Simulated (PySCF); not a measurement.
# Run report: V, atomic calculation

V, configuration 1s2 2s2 2p6 3s2 3p6 3d2 4s2 5s1, multiplicity 4. Computed at this level: unrestricted PBE, x2c-TZVPPall plus 1 even-tempered diffuse shell per l, spin-free X2C-1e, Gaussian nucleus (PySCF).

Input:
```python
from pyscf import gto, scf, dft, mp, cc
import basis_set_exchange as bse
mol = gto.M(atom="V 0 0 0", charge=0, spin=3, symmetry="D2h",
            basis=gto.basis.parse(bse.get_basis("x2c-TZVPPall", elements=["V"], fmt="nwchem", augment_diffuse=1)),
            nucmod="G")
mf = dft.UKS(mol, xc="PBE").sfx2c1e()
mf.irrep_nelec = {'Ag': (6, 4), 'B1g': (1, 0), 'B1u': (2, 2), 'B2u': (2, 2), 'B3u': (2, 2)}
mf.kernel()
```

The script is an equivalent of what the driver set up; the driver started from orbitals of its own, so the log can be shorter than this script's would be, and it computed the properties (radii, ⟨L²⟩, response) afterwards. It held the occupations shell by shell, which the script's counts by irreducible representation don't always enforce.

Output (extracts):
```
damping factor = 0
level_shift factor = 0
DIIS = <class 'pyscf.scf.diis.CDIIS'>
diis_start_cycle = 1
diis_space = 10
diis_damp = 0
SCF conv_tol = 1e-09
SCF conv_tol_grad = None
number electrons alpha = 13  beta = 10
XC functionals = PBE
    J. P. Perdew, K. Burke, and M. Ernzerhof.,  Phys. Rev. Lett. 77, 3865 (1996)
    J. P. Perdew, K. Burke, and M. Ernzerhof.,  Phys. Rev. Lett. 78, 1396 (1997)
    J. P. Perdew, K. Burke, and M. Ernzerhof.,  Phys. Rev. Lett. 77, 3865 (1996)
    J. P. Perdew, K. Burke, and M. Ernzerhof.,  Phys. Rev. Lett. 78, 1396 (1997)
cycle= 1 E= -948.597889126306  delta_E= -0.00798  |g|= 0.00771  |ddm|= 0.693
cycle= 2 E= -948.597912096932  delta_E= -2.3e-05  |g|= 0.000704  |ddm|= 0.0829
cycle= 3 E= -948.597913165522  delta_E= -1.07e-06  |g|= 0.000124  |ddm|= 0.0274
cycle= 4 E= -948.597913279202  delta_E= -1.14e-07  |g|= 2.33e-05  |ddm|= 0.01
cycle= 5 E= -948.597913282806  delta_E= -3.6e-09  |g|= 9.49e-06  |ddm|= 0.00201
cycle= 6 E= -948.597913282849  delta_E= -4.23e-11  |g|= 1.67e-06  |ddm|= 0.000145
converged SCF energy = -948.597913282849  <S^2> = 3.751038  2S+1 = 4.000519
```

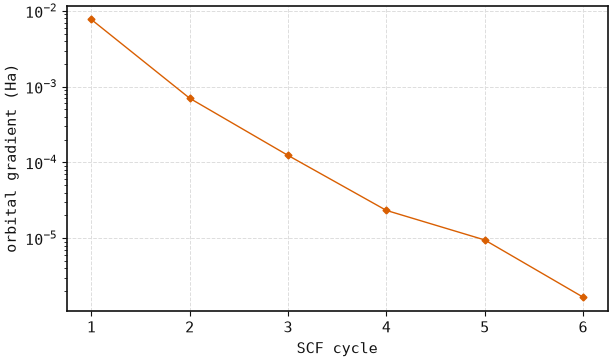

*Convergence: orbital gradient against the SCF cycle.*

The residual falls at every step. It goes from 0.0077 to 1.7×10⁻⁶ in 6 steps.

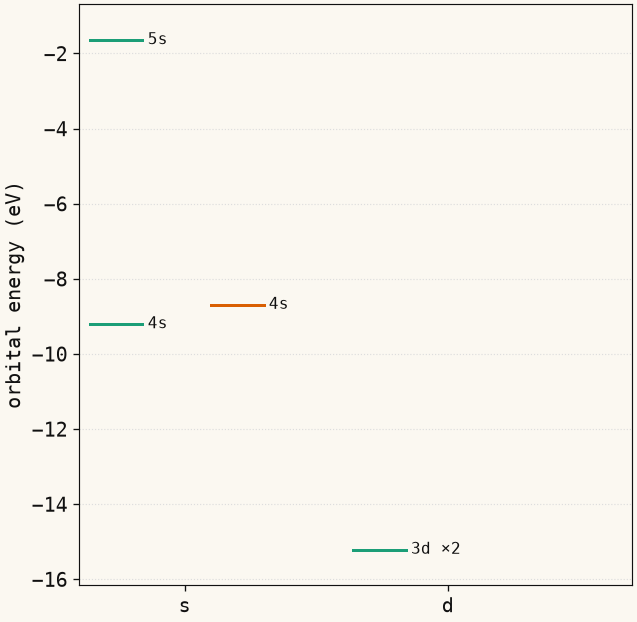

*Orbital energies of the mean field, from the top down to −15.2 eV, by angular momentum, α spin at the left of each column and β at the right; ×n counts the orbitals under one label. Empty levels that the record names by l alone aren't drawn.*

The highest filled orbital is 5s α at −1.64 eV, the lowest empty one d α at −14.2 eV.

Summary:

| quantity | value |
| --- | --- |
| outcome | converged |
| total energy | −948.597913 hartree |
| ⟨S²⟩ | 3.751 |
| ⟨L²⟩ | 12.00 |
| SCF iterations | 6 |
| hardware | 1 CPU thread, shared host |
| CPU time | 26 s (integrals apart) |

Remarks:

The driver held the occupations shell by shell, and empty d and p levels lie below the filled 5s. The script shown fixes the counts by irreducible representation only, so by itself it can fall to another configuration. This is not the ground configuration of the species. Limits: unstable response matrix: no polarizability.
